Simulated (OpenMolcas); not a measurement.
**CH6Al− ([AlMeH3]-) at MP2/cc-pVDZ (fermi aufbau 4)**

Wanted: a geometry optimisation of CH6Al− ([AlMeH3]-). 

The results are computed with OpenMolcas 26.06.

1 further run of the same task is left out (set aside as unsound or not needed).

## Step 1: The system as given

CH6Al−: 8 atoms, total charge -1, spin state singlet. SMILES: `[H][Al-]([H])([H])[CH3]`. All atoms were displaced at random from a relaxed shape. The run starts from this shape.

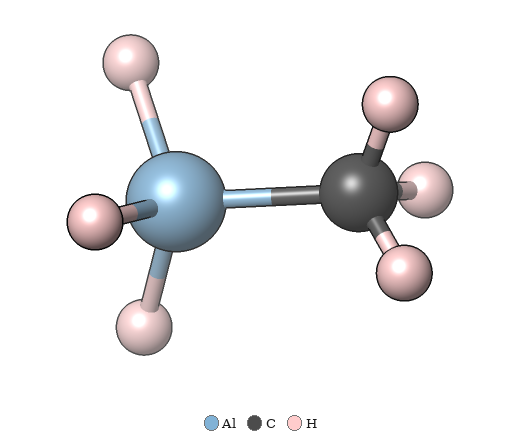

The structure, seen from a chosen angle (aluminium light blue, carbon dark grey, hydrogen pink).

## Step 2: A structure relaxation at MP2/cc-pVDZ (fermi aufbau 4)

The input, input.xyz:

```xyz
8

Al    -0.019470     0.056116    -0.950668
C     -0.010602     0.035357     1.012995
H     -0.983097     0.076925     1.554680
H      0.622362     0.852463     1.504126
H      0.448682    -1.002778     1.482168
H      1.629038     0.008966    -1.518851
H     -0.802404     1.379285    -1.503816
H     -0.819193    -1.343245    -1.566124
```

The input, run.input:

```
&gateway
 coord = input.xyz
 basis = cc-pVDZ
 group = NoSym
>>> EXPORT MOLCAS_MAXITER=40
>>> Do While

&seward

&scf
 charge = -1
 fermi = 4
 prorbitals = 1 1

&mbpt2
 frozen = 6
 grdt

&slapaf
>>> EndDo
```

Run with:

```console
export MOLCAS_MEM=1860
pymolcas run.input > run.log
```

Output:

```text
--- Start Module: gateway ---
[...]
--- Stop Module: gateway /rc=_RC_ALL_IS_WELL_ ---
[...]
      Basis functions           62
[...]
       Convergence after  18 Iterations
[...]
::    Total SCF energy                               -283.2596665975
[...]
WARNING!
Default frozen orbitals as non valence orbitals is overwritten by user input.
Default values:   3
[...]
       Reference weight ( Cref**2 )         =        0.90672
::    Total MBPT2 energy                             -283.5100723108
[...]
      Total MBPT2 calculations                           0.91      1.14
[...]
 *              Molecular gradients               *
 **************************************************
  Irreducible representation: a
 ------------------------------------------------------------------------------------------
                              X                       Y                       Z
 ------------------------------------------------------------------------------------------
  AL1              -8.25630076334169E-03    1.44456301250659E-02    2.86908668373638E-02
  C2               -2.71726380446324E-02    3.35228226198805E-02   -5.86131190132719E-02
  H3                1.39501928777008E-03   -3.07320816232439E-03    5.75245957054604E-03
  H4                9.56169860320166E-03    1.34129031984980E-02    9.85367945045779E-03
  H5                1.53601743303396E-02   -4.35886775202436E-02    2.28303547832232E-02
  H6                1.52390169661469E-02   -1.75457982815665E-03   -4.78294657551803E-03
  H7               -3.30979604900916E-04   -2.40273717235384E-03    1.24187223101146E-03
  H8               -5.79599077456838E-03   -1.05621532603695E-02   -4.97316728385955E-03
[...]
WARNING!
Default frozen orbitals as non valence orbitals is overwritten by user input.
Default values:   3
[...]
WARNING!
Default frozen orbitals as non valence orbitals is overwritten by user input.
Default values:   3
[...]
WARNING!
Default frozen orbitals as non valence orbitals is overwritten by user input.
Default values:   3
[...]
WARNING!
Default frozen orbitals as non valence orbitals is overwritten by user input.
Default values:   3
[...]
--- Start Module: slapaf ---
[...]
 Geometry is converged in  20 iterations to a Minimum Structure
*****************************************************************************************************************
*****************************************************************************************************************
++ Geometry section
********************************************************************************
  Geometrical information of the final structure
********************************************************************************
  NOTE: on convergence the final predicted structure will be printed here.
  This is not identical to the structure printed in the head of the output.
 *********************************************************
[...]
--- Stop Module: slapaf /rc=_RC_INVOKED_OTHER_MODULE_ ---
--- Start Module: last_energy ---
[...]
       Convergence after  19 Iterations
[...]
::    Total SCF energy                               -283.2734200126
[...]
      Total spin, S                                     0.0000000000
[...]
      Total electronic charge=   26.000000
      Total            charge=   -1.000000
[...]
WARNING!
Default frozen orbitals as non valence orbitals is overwritten by user input.
Default values:   3
[...]
       Reference weight ( Cref**2 )         =        0.90890
::    Total MBPT2 energy                             -283.5225107313
[...]
      Dipole Moment (debye):
      Origin of the operator (angstrom)=    0.0058    0.0121   -0.2984
                   X=  2.4472E-02               Y= -4.2480E-02               Z=  3.0357E+00           Total=  3.0361E+00
      Center of Charge (angstrom)
[...]
      Total MBPT2 calculations                           0.87      1.08
--- Stop Module: last_energy /rc=_RC_ALL_IS_WELL_ ---
[...]
```

Run time: 94 s. Hardware: 1 thread of Arm Neoverse V2, shared host; peak memory 0.4 GiB.

The path in brief:

| step | energy from the first frame kept (eV) | largest force (eV/Å) |
| --- | --- | --- |
| 0 | 0.0000 | 3.7427 |
| 1 | -0.2758 | 1.7794 |
| 2 | -0.3120 | 0.6605 |
| 3 | -0.3095 | 0.6348 |
| 4 | -0.3236 | 0.3810 |
| 5 | -0.3154 | 0.6329 |
| 6 | -0.3327 | 0.2281 |
| 7 | -0.3236 | 0.2363 |
| 8 | -0.3362 | 0.1259 |
| 9 | -0.3134 | 0.3511 |
| 10 | -0.3383 | 0.0257 |
| 11 | -0.3382 | 0.0565 |
| 12 | -0.3384 | 0.0175 |
| 13 | -0.3381 | 0.0431 |
| 14 | -0.3384 | 0.0166 |
| 15 | -0.3381 | 0.0462 |
| 16 | -0.3385 | 0.0038 |
| 17 | -0.3385 | 0.0072 |
| 18 | -0.3385 | 0.0017 |
| 19 | -0.3385 | 0.0047 |

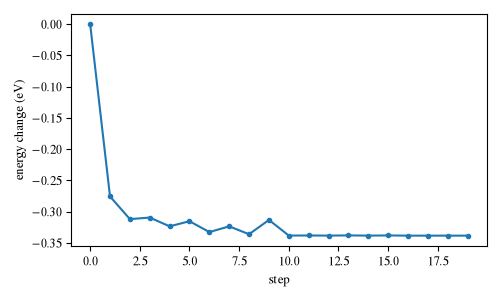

Energy along the run.

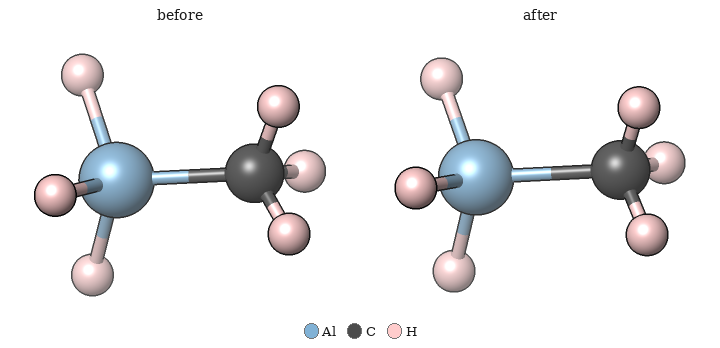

Before and after, at one scale.

After the run. Bond lengths: Al1–C2 2.054 Å, C2–H3 1.109 Å, C2–H4 1.109 Å, C2–H5 1.109 Å, Al1–H6 1.649 Å, Al1–H7 1.649 Å, Al1–H8 1.649 Å. Some angles: Al1–C2–H3 112.2°, Al1–C2–H4 112.2°, Al1–C2–H5 112.2°, C2–Al1–H6 109.6°, C2–Al1–H7 109.6°, C2–Al1–H8 109.6°, H3–C2–H4 106.6°, H3–C2–H5 106.6°, H4–C2–H5 106.6°, H6–Al1–H7 109.3°.

## Step 3: Results

At MP2/cc-pVDZ (fermi aufbau 4), 6 core orbitals frozen:

```
                                             quantity          value
                              total energy at the end  -283.52251 Eh
                  HOMO energy (Hartree–Fock orbitals)       -5.11 eV
                  LUMO energy (Hartree–Fock orbitals)        8.54 eV
HOMO–LUMO gap (to an unbound level, set by the basis)       13.65 eV
          correlation energy (6 core orbitals frozen)     -249.1 mEh
```

**Reading.** At the final geometry: Bond lengths: Al1–C2 2.054 Å, C2–H3 1.109 Å, C2–H4 1.109 Å, C2–H5 1.109 Å, Al1–H6 1.649 Å, Al1–H7 1.649 Å, Al1–H8 1.649 Å. Some angles: Al1–C2–H3 112.2°, Al1–C2–H4 112.2°, Al1–C2–H5 112.2°, C2–Al1–H6 109.6°, C2–Al1–H7 109.6°, C2–Al1–H8 109.6°, H3–C2–H4 106.6°, H3–C2–H5 106.6°, H4–C2–H5 106.6°, H6–Al1–H7 109.3°. The optimisation took 19 steps and changed the energy by -0.338 eV. Mulliken charges of the mean-field density run from -0.35 on C2 to +0.43 on Al1; they depend strongly on the basis.
